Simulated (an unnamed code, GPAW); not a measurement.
# STM contrast on 2H-CrOS bilayer, 2H (AA')

What would a tunnelling microscope show on 2H-CrOS bilayer, 2H (AA')?

Program: GPAW 26.7.0 and the unnamed code. Level of theory: unnamed-code plane waves; layer without images along its normal, relaxation of atoms and in-plane cell, with D3(BJ) dispersion, in the first sound run; inputs show where later runs differ. Results are calculated unless marked as measured.

## (1) Starting point

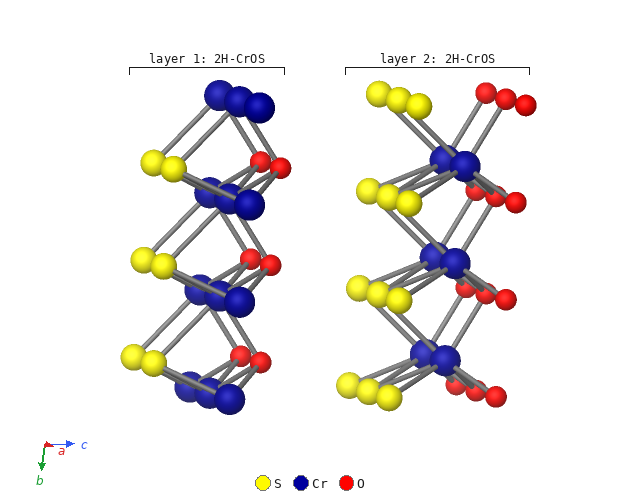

The starting structure, seen from the side, with the c axis across the page (sulfur yellow, chromium blue, oxygen red). 2×3×1 cells are drawn. Bonds to atoms that aren't drawn are left out. Some periodic images of atoms are drawn too.

The cell holds 6 atoms: 2 S, 2 Cr and 2 O. Cell: a = 2.842 Å, b = 2.842 Å, c = 22.270 Å, α = 90.0°, β = 90.0°, γ = 120.0°. Regions: layer 1: 2H-CrOS, 3 atoms (1 S, 1 Cr and 1 O); layer 2: 2H-CrOS, 3 atoms (1 S, 1 Cr and 1 O). Vacuum lies along c.

## (2) Relaxation

Forces are removed first; all later runs use this geometry.

Contents of input.yaml:

```yaml
crystal:
  lattice:
    - [2.841782, 0.0, 0.0]
    - [-1.420891, 2.461055404, 0.0]
    - [0.0, 0.0, 22.2698911335]
  atoms:
    - { symbol: S, position: [0.3333333333, 0.6666666667, 0.3143257395] }
    - { symbol: Cr, position: [0.0, 0.0, 0.3880434744] }
    - { symbol: O, position: [0.3333333333, 0.6666666667, 0.4337670763] }
    - { symbol: S, position: [0.0, 0.0, 0.5662329237] }
    - { symbol: Cr, position: [0.3333333333, 0.6666666667, 0.6399506585] }
    - { symbol: O, position: [0.0, 0.0, 0.6856742605] }
  periodic: [true, true, false]
kpoints:
  mp_grid: { grid: [12, 12, 1] }
hamiltonian:
  xc: pbe
  dispersion: d3bj
scf:
  occupations: { method: fermi_dirac, width: 0.05 }
relax:
  f_tol: 0.01
  max_steps: 90
  cell: {}
```

Run with:

```bash
$ dft run input.yaml --threads 4 --pin off --max-ram 8192MiB --backend cpu --events-out ev --progress --plain --runs-dir out
```

Numbers of over 12 decimals in the logs are rounded to 6 here.

Log:

```text
Warning: crystal.periodic: the lattice vector that does not repeat stood 0.000° off the slab's normal, 22.270 Å along it as the deck builds it. The run solves the slab on a vector along the normal, 40.340 Å long, with every atom where it was (on the deck's vector they left 14.00 Å outside them, and the widest stretch free of ions among them is 2.95 Å). A fractional position that the run reports is one of the run's ce [...]
crystal.periodic: the lattice vector that does not repeat stood 0.000° off the slab's normal, 22.270 Å along it as the deck builds it. The run solves the slab on a vector along the normal, 40.340 Å long, with every atom where it was (on the deck's vector they left 14.00 Å outside them, and the widest stretch free of ions among them is 2.95 Å). A fractional position that the run reports is one of the run's cell, which [...]
Engine: dft, x86_64-unknown-linux-gnu
Pseudopotentials: kind: paw
Pseudopotential: S, paw, valence charge 6, recommended cutoff 420 eV (normal), S.paw
Pseudopotential: Cr, paw, valence charge 14, recommended cutoff 420 eV (normal), Cr.paw
Pseudopotential: O, paw, valence charge 6, recommended cutoff 420 eV (normal), O.paw
Functional definition: PBE
  parameter kappa = 0.804
  parameter beta = 0.066725
  exchange = pbe_x(kappa = kappa, mu = beta*pi^2/3)
  correlation = pbe_c(beta = beta)
Crystal: 6 atoms, lattice volume = 282.128 Å³
Basis set: ecut = 420 eV, 5559 PW (Γ), exchange–correlation on 40×40×540 points (8 copies of the dense FFT grid, shifted against one another)
Bands: 32, of which v1, the nominal top of the filled ones, is band 26 counted from 1 (25 counted from 0)
Symmetry: 6 space group operations
Space group: P3m1 (ITA 156), of the structure as read, at distance tolerance 6.6e-5 Å
k-points: 19 of 144 (time reversal used)
Non-local potential: S, projectors of the file, l = 0: 2, l = 1: 2, l = 2: 2
Non-local potential: Cr, projectors of the file, l = 0: 3, l = 1: 2, l = 2: 3, l = 3: 1
Non-local potential: O, projectors of the file, l = 0: 2, l = 1: 2, l = 2: 1
PAW form: soft (Blöchl's): semilocal exchange-correlation on the pseudo side does not see the compensation charge
PAW one-centre angular grid: S, 110 points (default); XC on 64 Gauss nodes
PAW one-centre angular grid: Cr, 590 points (default); XC on 64 Gauss nodes
PAW one-centre angular grid: O, 110 points (default); XC on 64 Gauss nodes
Initial density: superposition of atomic densities (neutral atoms: chi_scale 0, normalization atom), corrected by the library's trained network
Initial wavefunctions: pseudopotential atomic-orbital guess
Functional: x = pbe(κ = 0.804, μ = 0.219515), c = pbe(β = 0.066725)
SCF iter   1: F=—  HF=-9697.384074 eV  |F-HF|=—  |Δ(HF+E_count)|=         —  Δρ=8.38e-3  dr2=8.69e-1  ethr=1.77e-3  ⟨swp⟩=14.3  Hψ=4508  notcnv=0
preconditioner: auto → LDOS  [metal: Δε(μ)=0.034 eV  Ē_g=7.897 eV  σ=0.050 eV  W_gap=0.17  n_scr=26 (ndim 8)  ℏωp=13.3 eV  f_vac=0.714  D(μ)=1.53/eV (n_scr^D=12)  β→1.0]
SCF iter   2: F=—  HF=-9697.419048 eV  |F-HF|=—  |Δ(HF+E_count)|=   3.50e-2  Δρ=1.05e-2  dr2=8.30e-1  ethr=1.67e-3  ⟨swp⟩=3.4  Hψ=1219  notcnv=0  defer=3
SCF iter   3: F=—  HF=-9697.353940 eV  |F-HF|=—  |Δ(HF+E_count)|=   6.51e-2  Δρ=4.08e-3  dr2=9.16e-2  ethr=1.60e-3  ⟨swp⟩=3.1  Hψ=1059  notcnv=0  defer=3
SCF iter   4: F=—  HF=-9697.347246 eV  |F-HF|=—  |Δ(HF+E_count)|=   6.69e-3  Δρ=8.92e-4  dr2=9.20e-3  ethr=1.76e-4  ⟨swp⟩=2.9  Hψ=1091  notcnv=0  defer=4
SCF iter   5: F=—  HF=-9697.348425 eV  |F-HF|=—  |Δ(HF+E_count)|=   1.18e-3  Δρ=1.22e-3  dr2=1.25e-2  ethr=1.77e-5  ⟨swp⟩=3.1  Hψ=1038  notcnv=0  defer=3
SCF iter   6: F=—  HF=-9697.347948 eV  |F-HF|=—  |Δ(HF+E_count)|=   4.78e-4  Δρ=5.62e-4  dr2=2.66e-3  ethr=1.77e-5  ⟨swp⟩=2.0  Hψ=665  notcnv=0  defer=3
SCF iter   7: F=—  HF=-9697.348076 eV  |F-HF|=—  |Δ(HF+E_count)|=   1.28e-4  Δρ=1.33e-4  dr2=9.22e-5  ethr=5.12e-6  ⟨swp⟩=2.6  Hψ=821  notcnv=0  defer=3
SCF iter   8: F=—  HF=-9697.348157 eV  |F-HF|=—  |Δ(HF+E_count)|=   8.16e-5  Δρ=5.96e-5  dr2=1.39e-5  ethr=1.77e-7  ⟨swp⟩=2.9  Hψ=1222  notcnv=0  defer=3
SCF iter   9: F=—  HF=-9697.348168 eV  |F-HF|=—  |Δ(HF+E_count)|=   1.08e-5  Δρ=1.16e-4  dr2=5.14e-5  ethr=2.68e-8  ⟨swp⟩=3.0  Hψ=1371  notcnv=0  defer=3  recentre
SCF iter  10: F=—  HF=-9697.348160 eV  |F-HF|=—  |Δ(HF+E_count)|=   7.96e-6  Δρ=1.96e-5  dr2=2.54e-6  ethr=2.68e-8  ⟨swp⟩=2.5  Hψ=1160  notcnv=0  defer=3
SCF iter  11: F=—  HF=-9697.348162 eV  |F-HF|=—  |Δ(HF+E_count)|=   2.26e-6  Δρ=9.57e-6  dr2=8.42e-7  ethr=4.88e-9  ⟨swp⟩=3.1  Hψ=1167  notcnv=0  defer=3
SCF iter  12: F=-9697.348163 eV  HF=-9697.348163 eV  |F-HF|=9.89e-8  |Δ(HF+E_count)|=   5.06e-7  Δρ=1.58e-6  dr2=1.74e-8  ethr=1.92e-10  ⟨swp⟩=5.9  Hψ=3303  notcnv=0
SCF 1 converged in 12 iterations: F = -9697.348163 eV  dr2 = 1.74e-8
  greatest PAW one-centre occupation: 1.000 electrons in one spin orbital (limit 2), on the Cr atom at site 4 (counted from 0), in its partial waves of l = 0
relax step   1: F+E_penalty+E_count = -9697.34816300 eV  Δ(F+E_penalty+E_count) = +0.000e0 eV  max|allowed force component| = 1.752e0 eV/Å  Δτ_max = 0.0000 Å  P = -5.082 N/m  Ω = 282.128 Å³  fix = [c, alpha, beta]  reactions: c -0.000 N/m  (12 SCF iters, dr2 threshold 1.00e-7 eV, accepted)
Crystal: 6 atoms, lattice volume = 277.012 Å³
Basis set: ecut = 420 eV, 5475 PW (Γ), exchange–correlation on 40×40×540 points (8 copies of the dense FFT grid, shifted against one another)
Initial density: handed on by an earlier stage of this run
Initial wavefunctions: those handed on with the density
iter 1 solved again at ethr=2.05e-3 eV; its pass at ethr=3.10e-3 eV (dr2=1.07e0 eV) is discarded
SCF iter   1: F=—  HF=-9697.673271 eV  |F-HF|=—  |Δ(HF+E_count)|=         —  Δρ=2.02e-2  dr2=1.07e0  ethr=2.05e-3  ⟨swp⟩=1.4  Hψ=4996  notcnv=0
preconditioner: auto → LDOS  [metal: Δε(μ)=0.115 eV  Ē_g=8.134 eV  σ=0.050 eV  W_gap=0.48  n_scr=26 (ndim 8)  ℏωp=13.4 eV  f_vac=0.726  D(μ)=0.62/eV (n_scr^D=8)  β→1.0]
SCF iter   2: F=—  HF=-9699.059760 eV  |F-HF|=—  |Δ(HF+E_count)|=    1.39e0  Δρ=6.26e-2  dr2=2.06e1  ethr=2.05e-3  ⟨swp⟩=5.0  Hψ=1874  notcnv=0  recentre
SCF iter   3: F=—  HF=-9697.553854 eV  |F-HF|=—  |Δ(HF+E_count)|=    1.51e0  Δρ=1.45e-2  dr2=6.88e-1  ethr=2.05e-3  ⟨swp⟩=5.4  Hψ=1901  notcnv=0  defer=6
SCF iter   4: F=—  HF=-9697.465346 eV  |F-HF|=—  |Δ(HF+E_count)|=   8.85e-2  Δρ=3.28e-3  dr2=5.43e-2  ethr=1.32e-3  ⟨swp⟩=3.8  Hψ=1012  notcnv=0  defer=2
SCF iter   5: F=—  HF=-9697.468195 eV  |F-HF|=—  |Δ(HF+E_count)|=   2.85e-3  Δρ=1.25e-3  dr2=5.14e-3  ethr=1.04e-4  ⟨swp⟩=3.8  Hψ=1481  notcnv=0
[...]
SCF iter   5: F=—  HF=-9697.503420 eV  |F-HF|=—  |Δ(HF+E_count)|=   3.20e-3  Δρ=2.11e-3  dr2=3.09e-2  ethr=2.88e-5  ⟨swp⟩=3.2  Hψ=1554  notcnv=0
SCF iter   6: F=—  HF=-9697.501295 eV  |F-HF|=—  |Δ(HF+E_count)|=   2.13e-3  Δρ=7.34e-4  dr2=3.10e-3  ethr=2.88e-5  ⟨swp⟩=2.7  Hψ=999  notcnv=0
SCF iter   7: F=—  HF=-9697.501115 eV  |F-HF|=—  |Δ(HF+E_count)|=   1.79e-4  Δρ=2.55e-4  dr2=2.02e-4  ethr=5.96e-6  ⟨swp⟩=2.8  Hψ=904  notcnv=0
SCF iter   8: F=—  HF=-9697.501204 eV  |F-HF|=—  |Δ(HF+E_count)|=   8.87e-5  Δρ=7.96e-5  dr2=1.11e-5  ethr=3.88e-7  ⟨swp⟩=3.3  Hψ=1360  notcnv=0
SCF iter   9: F=—  HF=-9697.501226 eV  |F-HF|=—  |Δ(HF+E_count)|=   2.20e-5  Δρ=2.17e-5  dr2=1.86e-6  ethr=2.13e-8  ⟨swp⟩=3.3  Hψ=1362  notcnv=0
SCF iter  10: F=—  HF=-9697.501229 eV  |F-HF|=—  |Δ(HF+E_count)|=   3.23e-6  Δρ=1.41e-5  dr2=1.12e-6  ethr=1.15e-9  ⟨swp⟩=7.0  Hψ=2855  notcnv=0
SCF iter  11: F=-9697.501230 eV  HF=-9697.501230 eV  |F-HF|=1.08e-7  |Δ(HF+E_count)|=   7.64e-7  Δρ=3.04e-6  dr2=1.19e-7  ethr=1.15e-9  ⟨swp⟩=4.2  Hψ=2440  notcnv=0
SCF 3 converged in 11 iterations: F = -9697.501230 eV  dr2 = 1.19e-7
relax step   3: F+E_penalty+E_count = -9697.50123021 eV  Δ(F+E_penalty+E_count) = -3.272e-2 eV  max|allowed force component| = 2.496e-1 eV/Å  Δτ_max = 0.1485 Å  P = +1.207 N/m  Ω = 275.540 Å³  energy of the carried Pulay correction = +3.960e-3 eV  fix = [c, alpha, beta]  reactions: c +0.000 N/m  (11 SCF iters, dr2 threshold 6.00e-7 eV, accepted)
[...]
relax step   4: F+E_penalty+E_count = -9697.50558152 eV  Δ(F+E_penalty+E_count) = -4.351e-3 eV  max|allowed force component| = 6.521e-2 eV/Å  Δτ_max = 0.0314 Å  P = +0.257 N/m  Ω = 276.224 Å³  energy of the carried Pulay correction = +3.545e-3 eV  fix = [c, alpha, beta]  reactions: c +0.000 N/m  (8 SCF iters, dr2 threshold 6.00e-7 eV, accepted)
[...]
relax step   5: F+E_penalty+E_count = -9697.50579388 eV  Δ(F+E_penalty+E_count) = -2.124e-4 eV  max|allowed force component| = 2.800e-3 eV/Å  Δτ_max = 0.0112 Å  P = +0.034 N/m  Ω = 276.450 Å³  energy of the carried Pulay correction = +3.408e-3 eV  fix = [c, alpha, beta]  reactions: c +0.000 N/m  (7 SCF iters, dr2 threshold 2.66e-7 eV, accepted)
[...]
relax step   6: F+E_penalty+E_count = -9697.50275371 eV  Δ(F+E_penalty+E_count) = +3.040e-3 eV  max|allowed force component| = 3.010e-3 eV/Å  Δτ_max = 0.0000 Å  P = -0.056 N/m  Ω = 276.450 Å³  fix = [c, alpha, beta]  reactions: c -0.000 N/m  stress off target by 5.59e-2 N/m on what of the cell is left free  SCF on the basis re-selected at this cell (its energy is not comparable with the rows above)  (12 SCF iters)
[...]
relax step   7: F+E_penalty+E_count = -9697.50281688 eV  Δ(F+E_penalty+E_count) = -6.317e-5 eV  max|allowed force component| = 7.519e-4 eV/Å  Δτ_max = 0.0034 Å  P = +0.008 N/m  Ω = 276.379 Å³  energy of the carried Pulay correction = +4.301e-5 eV  fix = [c, alpha, beta]  reactions: c +0.000 N/m  (9 SCF iters, dr2 threshold 2.34e-9 eV, accepted)
iter 1 solved again at ethr=1.34e-7 eV; its pass at ethr=3.10e-3 eV (dr2=6.98e-5 eV) is discarded
SCF iter   1: F=—  HF=-9697.502769 eV  |F-HF|=—  |Δ(HF+E_count)|=         —  Δρ=1.49e-6  dr2=5.10e-9  ethr=1.34e-7  ⟨swp⟩=6.4  Hψ=7625  notcnv=0
eigensolver tolerance schedule: the retry pair's looser diagonalisation over-reported the residual by 13689.74 of it (diagonalisation noise at 1.45 of the residual, at the tolerance the schedule requests for it); recorded, not acted on — ethr = c·dr2/N_el stays at c = 1.0e-1
preconditioner: auto → LDOS  [metal: Δε(μ)=0.071 eV  Ē_g=8.050 eV  σ=0.050 eV  W_gap=0.33  n_scr=26 (ndim 8)  ℏωp=13.4 eV  f_vac=0.721  D(μ)=1.24/eV (n_scr^D=10)  β→1.0]
SCF iter   2: F=—  HF=-9697.502812 eV  |F-HF|=—  |Δ(HF+E_count)|=   4.29e-5  Δρ=3.93e-6  dr2=8.05e-8  ethr=9.80e-12  ⟨swp⟩=6.6  Hψ=2878  notcnv=0
SCF iter   3: F=—  HF=-9697.502812 eV  |F-HF|=—  |Δ(HF+E_count)|=   4.46e-9  Δρ=1.86e-6  dr2=2.90e-8  ethr=9.80e-12  ⟨swp⟩=3.3  Hψ=1365  notcnv=0
SCF iter   4: F=—  HF=-9697.502812 eV  |F-HF|=—  |Δ(HF+E_count)|=   2.58e-9  Δρ=7.38e-7  dr2=1.24e-9  ethr=9.80e-12  ⟨swp⟩=2.9  Hψ=1018  notcnv=0
SCF iter   5: F=—  HF=-9697.502812 eV  |F-HF|=—  |Δ(HF+E_count)|=  4.64e-10  Δρ=4.34e-7  dr2=7.33e-10  ethr=2.38e-12  ⟨swp⟩=2.6  Hψ=1056  notcnv=0
SCF iter   6: F=—  HF=-9697.502812 eV  |F-HF|=—  |Δ(HF+E_count)|=  4.51e-10  Δρ=3.44e-7  dr2=2.75e-10  ethr=1.41e-12  ⟨swp⟩=2.6  Hψ=868  notcnv=0
SCF iter   7: F=-9697.502812 eV  HF=-9697.502812 eV  |F-HF|=5.82e-11  |Δ(HF+E_count)|=  3.78e-10  Δρ=7.94e-8  dr2=1.42e-11  ethr=1.00e-12  ⟨swp⟩=9.3  Hψ=4746  notcnv=0
SCF 8 converged in 7 iterations: F = -9697.502812 eV  dr2 = 1.42e-11
relax step   8: F+E_penalty+E_count = -9697.50281207 eV  Δ(F+E_penalty+E_count) = +4.807e-6 eV  max|allowed force component| = 7.476e-4 eV/Å  Δτ_max = 0.0000 Å  P = +0.007 N/m  Ω = 276.379 Å³  fix = [c, alpha, beta]  reactions: c +0.000 N/m  stress off target by 7.23e-3 N/m on what of the cell is left free  SCF on the basis re-selected at this cell (its energy is not comparable with the rows above)  (7 SCF iters)
basis re-selected at this cell: Δ(F+E_penalty+E_count) = +4.807e-6 eV, ΔP = -0.001 N/m vs the last step (what re-selecting the basis moved, of the pressure what is left beyond the Pulay correction that the steps carried, after the strain that the cell walked since its last selection, with what the two solves' SCF thresholds leave and, on support functions, any second-order correction that the steps lacked; it is no m [...]
SCF converged after 7 iterations
Free energy (F): -9697.502812 eV
Harris-Foulkes:  -9697.502812 eV  (|F-HF|=5.82e-11)
Internal energy: -9697.492939 eV  (E = F + TS)
E sigma→0 (E₀):  -9697.497875 eV
Entropy (-TS):   -0.009874 eV (-1.646 meV/atom)
Fermi energy:    -5.643907 eV
--- Per-component energies (eV) ---
  E_band       = -1360.237785
  E_kinetic    = 1251.465645
  E_local      = -246252.494990  (includes V_loc(G=0)·N_el)
  E_nonlocal   = 307.624544
  E_hartree    = 122304.506380
  E_xc         = -622.864963
  E_vxc        = -721.990262  (∫ρ·V_xc dr)
  E_paw        = -3902.728869  (= ΣΔE_a)
  E_vpaw       = -553.860333  (= ΣTr[D̂ρ^β])
  E_aug_tail   = 0.005683  (compensation charges beyond the density's cutoff)
  E_ewald      = 117218.439081
  E_disp       = -1.445448  (pairwise vdW)
  E_smearing   = -0.009874  (= −TS)
  E_closure    = -0.000000  (closes the sum)
  Σ components = -9697.502812   (vs F -9697.502812, Δ=0.00e0)
--- Forces (eV/Å), atoms counted from 1 ---
  atom   1  S     -0.00000000    -0.00000000     0.00074729
  atom   2  Cr    -0.00000000     0.00000000     0.00068470
  atom   3  O      0.00000000    -0.00000000    -0.00049634
  atom   4  S      0.00000000    -0.00000000    -0.00014567
  atom   5  Cr     0.00000000    -0.00000000    -0.00036918
  atom   6  O     -0.00000000     0.00000000    -0.00042238
  max |Σ_I F_I| component: 1.57e-6 eV/Å
--- 2D stress c σ (N/m, compression-positive) ---
        0.007234       0.000000       0.000000
        0.000000       0.007234       0.000000
        0.000000       0.000000       0.000000
  P = ½ c Tr σ = 0.0072 N/m
--- Relaxed structure (6 steps of the walk, 6 accepted, 2 SCFs on fresh bases) ---
  F+E_penalty+E_count = -9697.50281207 eV   max|allowed force component| = 7.476e-4 eV/Å   (the final SCF, on the basis selected at the relaxed cell)
  cell:  # Å, volume = 276.3793 Å³
    - [2.812682, 0.0, 0]
    - [-1.406341, 2.435854, 0]
    - [0, 0, 40.339782]
  atoms:
    - { symbol: S, position: [0.333333, 0.666667, 0.176640] }
    - { symbol: Cr, position: [5.6711243852920295e-18, 2.3129646344203312e-17, 0.215217] }
    - { symbol: O, position: [0.333333, 0.666667, 0.241831] }
    - { symbol: S, position: [3.3466967264388284e-18, 2.3129646344203352e-17, 0.311376] }
    - { symbol: Cr, position: [0.333333, 0.666667, 0.350147] }
    - { symbol: O, position: [2.404088309314067e-18, 2.3129646344203343e-17, 0.376417] }
```

The job ended after 24 s (4 threads of AMD EPYC 9R14 (Zen 4), shared host; peak memory 0.7 GiB; 88 s of CPU time).

This run has no spin polarisation, although Cr can carry a moment.

The steps of the relaxation:

```tsv
step	energy less that of the first step (eV)	largest force component (eV/Å)	volume (Å³)
1	0.0000	1.7523	282.13
2	-0.1203	0.8589	277.01
3	-0.1531	0.2496	275.54
4	-0.1574	0.0652	276.22
5	-0.1576	0.0028	276.45
6*	-0.1546	0.0030	276.45
7	-0.1547	0.0008	276.38
8*	-0.1546	0.0007	276.38
```

Relaxation steps marked * repeat the geometry before them on a plane-wave basis chosen anew for their cell, so energy and pressure can jump there.

Forces are held to the 6 operations that the run works with; a distortion that breaks them can't arise in this run.

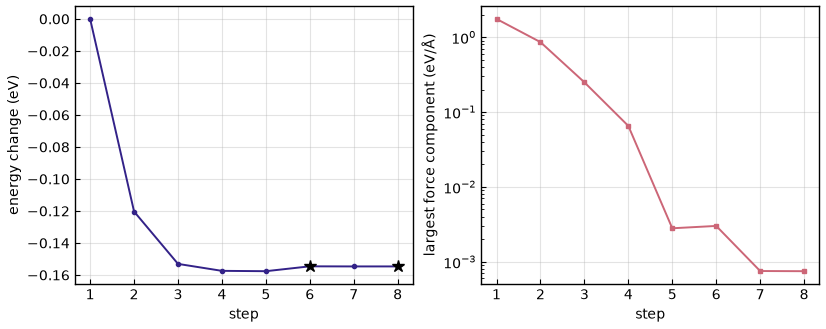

Energy and largest force along the relaxation. Stars mark steps on a basis chosen anew.

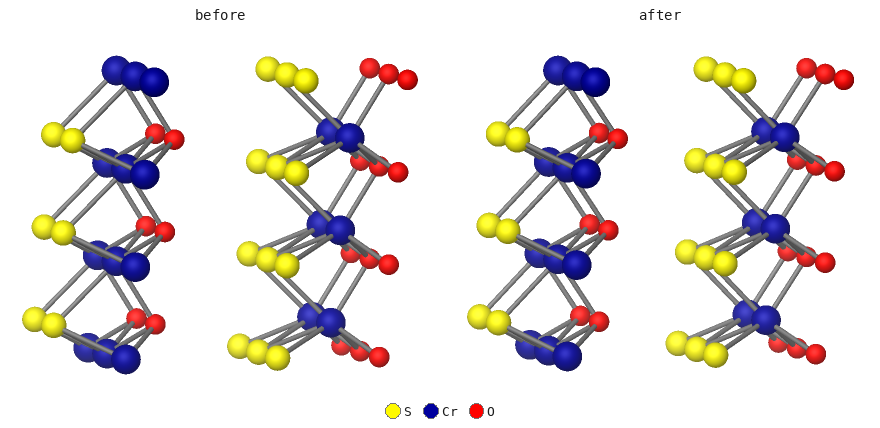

The structure before and after the relaxation, drawn at the same scale. Bonds to atoms that aren't drawn are left out.

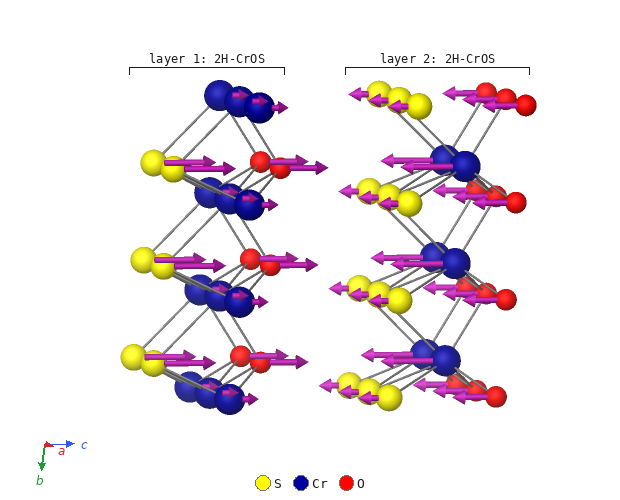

Displacements in the relaxation, exaggerated, measured against the changing cell; the longest in the cell stands for 0.13 Å. Bonds to atoms that aren't drawn are left out. 2×3×1 cells are drawn. Some periodic images of atoms are drawn too.

```tsv
cell as run	before	after	change
a (Å)	2.842	2.813	-1.0 %
b (Å)	2.842	2.813	-1.0 %
```

The atoms that moved most (Å, along periodic axes as changes of fractional coordinates times the final cell, across vacuum about the mean position):

```tsv
atom	dx	dy	dz	length
Cr5	0.000	0.000	-0.127	0.127
S1	0.000	0.000	0.126	0.126
O3	0.000	0.000	0.095	0.095
O6	0.000	0.000	-0.085	0.085
S4	0.000	0.000	-0.049	0.049
Cr2	0.000	0.000	0.040	0.040
```

The relaxed structure:

```xyz
6
Lattice="2.8127 0.0000 0.0000 -1.4063 2.4359 0.0000 0.0000 0.0000 40.3398" Properties=species:S:1:pos:R:3
S     0.0000    1.6239    7.1256
Cr    0.0000    0.0000    8.6818
O     0.0000    1.6239    9.7554
S     0.0000    0.0000   12.5608
Cr    0.0000    1.6239   14.1249
O     0.0000    0.0000   15.1846
```

Numbers from this step:

- free energy: -9697.5028 eV
- smearing term TS: 0.009874 eV
- symmetry operations: 6

The relaxation lowered the energy of the cell by 0.155 eV.

(Continued in part 2 of 4.)

[Logs are printed without paths, hosts, clocks, repeated set-up lines and the standing remarks that a program may print on its own settings, such as how far it seeks lower states.]

[Hosts, paths, dates, database ids (printed as entryN), source tags and the programs' standing remarks are cut or masked in the printed files.]
